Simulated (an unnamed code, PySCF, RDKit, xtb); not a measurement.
**Which structure has the formula CH6BLiOSi?**

Given the formula CH6BLiOSi and nothing else, which arrangement of the atoms is the most stable in the gas at 298.15 K, and what are its properties?

The funnel: GFN2-xTB relaxations, single points with a density functional, relaxations at PBE-D3(BJ)/def2-SVP, harmonic vibrations, and a last energy at a higher level. All values are calculated.

7 further runs of the same task are left out: 7 set aside as unsound or not needed.

## 1. Drawing up candidates

All bonding patterns within simple valence rules are listed by program: one Lewis structure each, at most two rings and one unusual centre or charged pair. O–O, O–halogen and N–halogen bonds and N–N–N chains are not drawn. That gives 53 candidates.

c026 [Li][Si@H](O)CB; c040 [Li][SiH2][C@H](B)O; c073 [Li][BH][C@H](O)[SiH3]; c075 [Li][B](O)C[SiH3]; c095 [Li][SiH2]B(C)O; c102 [Li][SiH2]CBO; c107 [Li][CH2]B[SiH2]O; c161 [Li][O][SiH2]BC; c229 [Li][CH2]O[SiH2]B; c253 [Li][O][SiH2]CB; c256 [Li][BH]CO[SiH3]; c262 [Li][BH]OC[SiH3]; c274 [Li][Si@H](O)BC; c278 [Li][B]([SiH3])OC; c302 [Li][SiH2]BCO; c307 [Li][O]B(C)[SiH3]; c322 [Li][C@H]([SiH3])OB; c329 [Li][C@H]([SiH3])BO; c331 [Li][CH2][SiH2]OB; c358 [Li][O]C[SiH2]B; c361 [Li][BH][Si@H](C)O; c389 [Li][BH][SiH2]CO; c390 [Li][SiH2]BOC; c402 [Li][C@H](O)[SiH2]B; c424 [Li][Si@H](B)OC; c430 [Li][Si@H](C)OB; c453 [Li][O]B[SiH2]C; c456 [Li][CH2][SiH2]BO; c481 [Li][BH]O[SiH2]C; c500 [Li][O]CB[SiH3]; c508 [Li][BH][SiH2]OC; c516 [Li][B](C)O[SiH3]; c555 [Li][O]BC[SiH3]; c564 [Li][Si@](B)(C)O; c566 [Li][O][C@H](B)[SiH3]; c575 [Li][B](C)[SiH2]O; c608 [Li][CH2]BO[SiH3]; c622 [Li][O][Si@H](B)C; c688 [Li][Si@H](B)CO; c722 [Li][SiH2]COB; and 13 more.

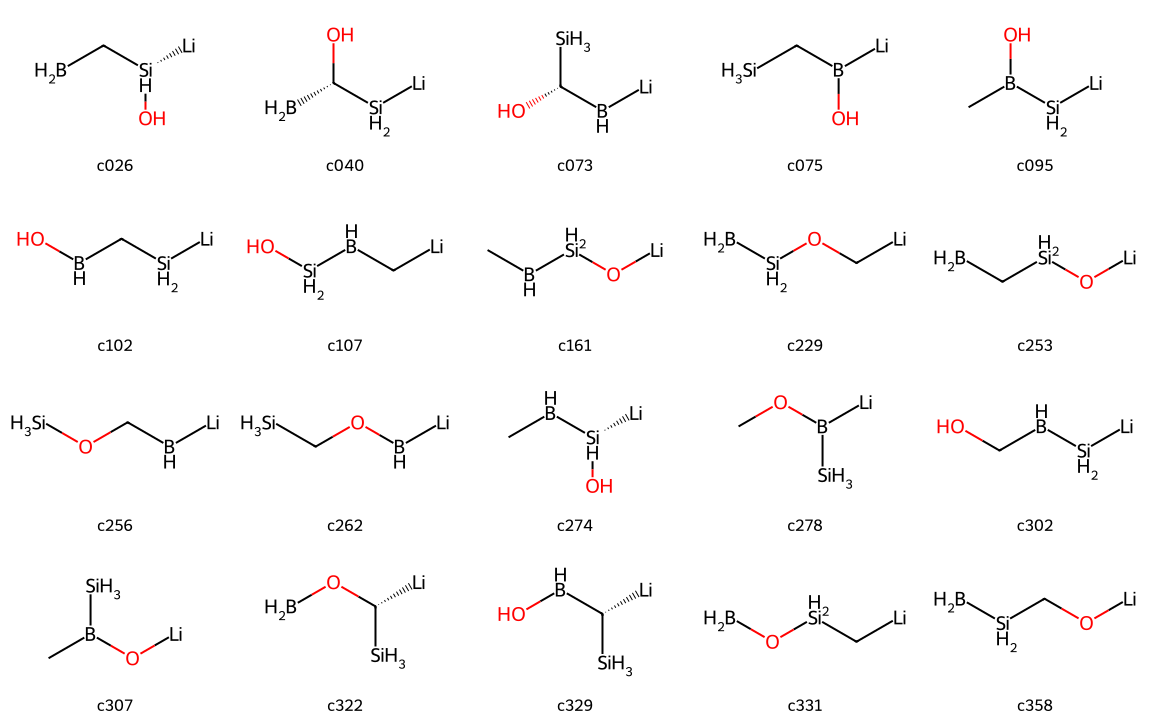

Structural formulas of the candidates (the first 20).

Candidates are built by distance geometry, with a force field where one applies, in up to four conformers (letters a to d). 10 starts with atoms placed at random are added, to find patterns that the rules miss.

## 2. First filter: tight binding

All 109 starts are relaxed the same way. One of them, c358b (enumerated, embedded by distance geometry and UFF), in full:

start.xyz reads:

```xyz
11
c358b
C      1.183625     1.518714     1.456132
B     -0.825377     1.751067    -0.908423
Li     0.597442     3.866896     0.572677
O      0.697917     2.714191     2.024777
Si    -0.211784     0.652078     0.580660
H      1.594477     0.814871     2.268462
H      2.009505     1.689158     0.755638
H     -1.313970     0.426185     1.560311
H      0.252637    -0.658968     0.068350
H     -0.058263     2.049712    -1.744498
H     -1.962604     2.142844    -0.898707
```

Started as:

```console
$ xtb start.xyz --gfn 2 --opt
```

The log of the run, shortened:

```text
* xtb version 6.7.1
[...]
          :  # basis functions                  32          :
[...]
          :  # electrons                        24          :
[...]
          :  Hamiltonian                  GFN2-xTB          :
[...]
          :  net charge                          0          :
          :  unpaired electrons                  0          :
[...]
   *** convergence criteria satisfied after 18 iterations ***
[...]
   *** GEOMETRY OPTIMIZATION CONVERGED AFTER 34 ITERATIONS ***
[...]
   *** convergence criteria satisfied after 3 iterations ***
[...]
         ::                     SUMMARY                     ::
         :::::::::::::::::::::::::::::::::::::::::::::::::::::
         :: total energy             -12.482382343907 Eh    ::
         :: gradient norm              0.000392771548 Eh/a0 ::
         :: HOMO-LUMO gap              1.598284867063 eV    ::
         ::.................................................::
         :: SCC energy               -12.596695085687 Eh    ::
         :: -> isotropic ES            0.107312547443 Eh    ::
         :: -> anisotropic ES          0.004538544389 Eh    ::
         :: -> anisotropic XC         -0.003216977636 Eh    ::
         :: -> dispersion             -0.006456377339 Eh    ::
         :: repulsion energy           0.114312741780 Eh    ::
         :: add. restraining           0.000000000000 Eh    ::
         :: total charge               0.000000000000 e     ::
         :::::::::::::::::::::::::::::::::::::::::::::::::::::
[...]
        12        2.0000           -0.3173966              -8.6368 (HOMO)
        13                         -0.2586607              -7.0385 (LUMO)
[...]
          | TOTAL ENERGY              -12.482382343907 Eh   |
          | GRADIENT NORM               0.000392771548 Eh/α |
          | HOMO-LUMO GAP               1.598284867063 eV   |
           -------------------------------------------------
[...]
```

## 3. What the search left

109 of the 109 relaxations converged; 19 ended on a minimum already found. 90 distinct structures remain, the lowest 22 here:

```
label   start                      SMILES after     spin  energy (kcal/mol)           note
c253b   drawn                   [Li][O][SiH2]CB  singlet                0.0               
c253a   drawn                   [Li][O][SiH2]CB  singlet                4.0               
c608a   drawn      [SiH3][O]1[Li]2[CH2][BH]21 ‡  singlet                4.5  bonds changed
c555b   drawn                   [Li][O]BC[SiH3]  singlet                5.6               
c864a   drawn      [CH3][B]1[H][Li][SiH2][O]1 ‡  singlet               11.6  bonds changed
c864b   drawn        [Li][O]([SiH2])[BH][CH3] ‡  singlet               11.6  bonds changed
c430b   drawn        [Li][O]([BH2])[SiH][CH3] ‡  singlet               12.8  bonds changed
c307b   drawn                 [Li][O]B(C)[SiH3]  singlet               13.2               
c430a   drawn      [CH3][SiH]1[Li][H][BH][O]1 ‡  singlet               13.4  bonds changed
c331a   drawn       [BH2][O]1[Li][CH2][SiH2]1 ‡  singlet               14.8  bonds changed
c453a   drawn                   [Li][O]B[SiH2]C  singlet               16.7               
c453b   drawn                   [Li][O]B[SiH2]C  singlet               17.6               
c331b   drawn   [H]1[BH][O][SiH2]2[CH2][Li]12 ‡  singlet               18.3  bonds changed
c161a   drawn                   [Li][O][SiH2]BC  singlet               18.3               
c161b   drawn                   [Li][O][SiH2]BC  singlet               19.8               
c622a   drawn                 [Li][O][Si@H](B)C  singlet               22.9               
c516a   drawn         [CH3][B]1[Li][O]1[SiH3] ‡  singlet               27.7  bonds changed
c952a   drawn  [SiH3][O]1[CH]2[BH]3[H][Li]321 ‡  singlet               29.6  bonds changed
c481a   drawn        [CH3][SiH2][O]1[Li][BH]1 ‡  singlet               33.9  bonds changed
c902b   drawn   [H]1[Li]2[OH][SiH2][CH][BH]12 ‡  singlet               34.4  bonds changed
c481b   drawn        [CH3][SiH2][O]1[Li][BH]1 ‡  singlet               34.9  bonds changed
 c725  random        [SiH3][O][Li]1[BH][CH2]1 ‡  singlet               36.1
```

‡ marks the bonded skeleton alone, with all bonds drawn single: no Lewis structure was assigned that passes a check against the bond lengths.

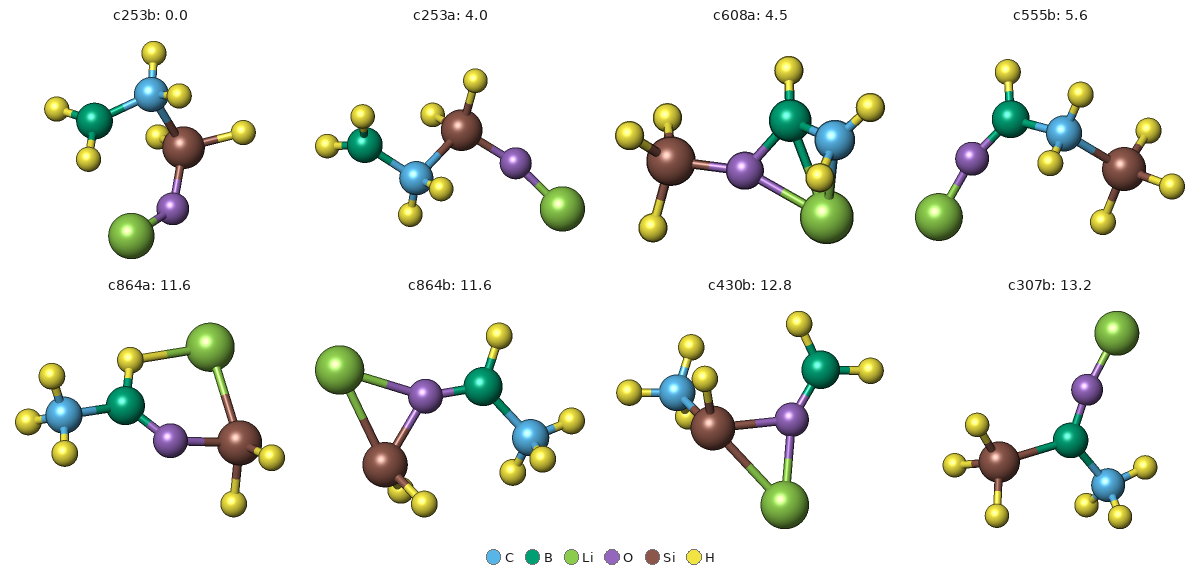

The 8 lowest minima that did not fall apart, with their GFN2-xTB energies in kcal/mol.

## 4. Second filter: single points

A choice of the minima (the low ones first, few conformers of a pattern, up to a cap) and the lowest that fell apart get a single point at r2SCAN-D4/def2-SVP on the tight-binding geometry, and one at HF/STO-3G for comparison. The lowest singlets are also tried as triplets at the same geometry (label ending in t). Within 30 kcal/mol but not screened, among others: c516a, c952a. The first, c253b:

input.yaml reads:

```yaml
basis:
  gaussian: {orbitals: def2-SVP}
crystal:
  periodic: [false, false, false]
  atoms:
    - {symbol: C, position_ang: [1.178434, -0.231576, 0.416094]}
    - {symbol: B, position_ang: [-0.105230, 0.527121, 0.223120]}
    - {symbol: Li, position_ang: [-0.652285, -0.317629, -2.487092]}
    - {symbol: O, position_ang: [0.977795, -0.075940, -2.457501]}
    - {symbol: Si, position_ang: [2.015047, 0.197056, -1.312650]}
    - {symbol: H, position_ang: [2.462497, 1.597790, -1.271381]}
    - {symbol: H, position_ang: [3.186718, -0.691502, -1.365037]}
    - {symbol: H, position_ang: [1.124881, -1.315694, 0.441595]}
    - {symbol: H, position_ang: [1.864119, 0.110483, 1.182931]}
    - {symbol: H, position_ang: [-0.225815, 1.649435, 0.539122]}
    - {symbol: H, position_ang: [-1.016735, -0.000728, -0.371813]}
hamiltonian: {xc: {name: r2SCAN}, dispersion: d4}
scf: {lower_state_search: "off"}
```

Started as:

```console
$ dft run input.yaml --threads 2 --pin off --max-ram 4350MiB --events-out events.jsonl --progress --plain --runs-dir runs
```

The log of the run, shortened:

```text
Warning: RAYON_NUM_THREADS=2 ignored (pool sized by the plan → 2); use --threads N
Functional definition: r2SCAN
  name "r2SCAN"
[...]
1135 factors; their error is unknown
[...]
mean field -11933.74329755 eV, -438.5569772031 hartree, gradient 3.6e-6 eV, S^2 0.000000; 0 other end points of the search recorded, 0 dependent functions left out
reference -11933.74332624 eV, -438.5569782575 hartree; 21, 21 occupied and 78, 78 virtual orbitals, 1135 factors
Total energy: -11933.80083934 eV, -438.5590918251 hartree
Checks for a lower state left out: stability, starts, cluster_reference, orbital_swaps, neighbouring_geometries, increment
```

Wall time 2.3 s (2 threads of Intel Xeon at 2.70GHz, shared host).

Relative energies in kcal/mol, each column from its lowest structure that stays in one piece:

```csv
label,SMILES,spin,GFN2-xTB,HF/STO-3G,r2SCAN-D4/def2-SVP
c555b,[Li][O]BC[SiH3],singlet,5.6,0.0,0.0
c307b,[Li][O]B(C)[SiH3],singlet,13.2,4.6,5.3
c608a,[SiH3][O]1[Li]2[CH2][BH]21 ‡,singlet,4.5,21.1,9.4
c453a,[Li][O]B[SiH2]C,singlet,16.7,7.5,10.0
c453b,[Li][O]B[SiH2]C,singlet,17.6,6.2,10.4
c253b,[Li][O][SiH2]CB,singlet,0.0,48.2,12.7
c864b,[Li][O]([SiH2])[BH][CH3] ‡,singlet,11.6,10.1,15.8
c253a,[Li][O][SiH2]CB,singlet,4.0,37.3,16.5
c331a,[BH2][O]1[Li][CH2][SiH2]1 ‡,singlet,14.8,13.0,16.9
c864a,[CH3][B]1[H][Li][SiH2][O]1 ‡,singlet,11.6,21.4,18.7
c430b,[Li][O]([BH2])[SiH][CH3] ‡,singlet,12.8,6.4,20.1
c331b,[H]1[BH][O][SiH2]2[CH2][Li]12 ‡,singlet,18.3,40.3,22.7
c430a,[CH3][SiH]1[Li][H][BH][O]1 ‡,singlet,13.4,20.9,24.6
c161a,[Li][O][SiH2]BC,singlet,18.3,46.7,27.9
c161b,[Li][O][SiH2]BC,singlet,19.8,47.9,29.3
c622a,[Li][O][Si@H](B)C,singlet,22.9,44.4,32.3
c307bt,[Li][O]B(C)[SiH3],triplet,–,–,83.7
c608at,[SiH3][O]1[Li]2[CH2][BH]21 ‡,triplet,–,–,87.6
c555bt,[Li][O]BC[SiH3],triplet,–,–,90.9
c250,[H][H].[LiH][O][SiH][CH][BH] ‡,singlet,57.5,183.7,135.0
```

‡ marks the bonded skeleton alone, with all bonds drawn single: no Lewis structure was assigned that passes a check against the bond lengths.

Measured from c555b, GFN2-xTB misplaces c253b by 18 kcal/mol against r2SCAN-D4/def2-SVP, so minima dropped on its energies alone could hide the lowest isomer.

## 5. A second chance for lost patterns

Some ordinary bonding patterns rearranged or fell apart under GFN2-xTB. Their starts are relaxed at r2SCAN-D4/def2-SVP instead (label ending in r). The first, c095ar:

input.yaml reads:

```yaml
crystal:
  periodic: [false, false, false]
  atoms:
    - {symbol: C, position_ang: [0.386918, 1.345281, -0.785915]}
    - {symbol: B, position_ang: [0.450745, 0.209498, 0.371887]}
    - {symbol: Li, position_ang: [-1.938267, -2.121534, 1.627182]}
    - {symbol: O, position_ang: [1.043535, 0.578829, 1.676789]}
    - {symbol: Si, position_ang: [-0.160537, -1.605020, 0.033656]}
    - {symbol: H, position_ang: [-0.684641, -1.674970, -1.337756]}
    - {symbol: H, position_ang: [0.949131, -2.512774, 0.207476]}
    - {symbol: H, position_ang: [-0.693597, 1.446609, -1.059784]}
    - {symbol: H, position_ang: [0.920642, 0.989005, -1.655378]}
    - {symbol: H, position_ang: [0.770299, 2.309221, -0.398440]}
    - {symbol: H, position_ang: [0.282451, 0.911717, 2.209536]}
basis:
  gaussian: {orbitals: def2-SVP}
hamiltonian: {xc: {name: r2SCAN}, dispersion: d4}
scf: {lower_state_search: "off"}
relax: {f_tol: 0.01}
```

Started as:

```console
$ dft run input.yaml --threads 2 --pin off --max-ram 4350MiB --events-out events.jsonl --progress --plain --runs-dir runs
```

The log of the run, shortened:

```text
Warning: RAYON_NUM_THREADS=2 ignored (pool sized by the plan → 2); use --threads N
[...]
Functional definition: r2SCAN
  name "r2SCAN"
[...]
1135 factors; their error is unknown
[...]
mean field -11931.78619403 eV, -438.4850549755 hartree, gradient 2.4e-6 eV, S^2 0.000000; 0 other end points of the search recorded, 0 dependent functions left out
[...]
reference -11931.78621406 eV, -438.4850557115 hartree; 21, 21 occupied and 78, 78 virtual orbitals, 1135 factors
[...]
Atom 7 at    -0.794376     1.297840    -1.099865 Å, force     0.000633    -0.000012    -0.000139 eV/Å
Atom 8 at     0.935212     1.284069    -1.408633 Å, force     0.001517    -0.001126     0.000173 eV/Å
Atom 9 at     0.284230     2.377590    -0.162013 Å, force     0.000399    -0.000500     0.000028 eV/Å
Atom 10 at     1.341955     1.359084     1.684230 Å, force    -0.000030    -0.000363    -0.000933 eV/Å
Dipole moment:    -1.198710     0.038905     0.641863 e Å
Checks for a lower state left out: stability, starts, cluster_reference, orbital_swaps, neighbouring_geometries, increment
```

It took 51 s on 2 threads of Intel Xeon at 2.70GHz, shared host.

Energies at r2SCAN-D4/def2-SVP after that relaxation, from the lowest structure of the screen (which was not relaxed at this level):

| label | SMILES | spin | energy (kcal/mol) |
| --- | --- | --- | --- |
| c095ar | [Li][SiH2]B(C)O | singlet | 35.4 |
| c107ar | [OH][SiH]1[H][Li]23[H][CH]2[BH]13 ‡ | singlet | 37.5 |
| c262ar | [Li][BH]OC[SiH3] | singlet | 85.9 |

‡ marks the bonded skeleton alone, with all bonds drawn single: no Lewis structure was assigned that passes a check against the bond lengths.

(Part 1 of 3 ends here.)
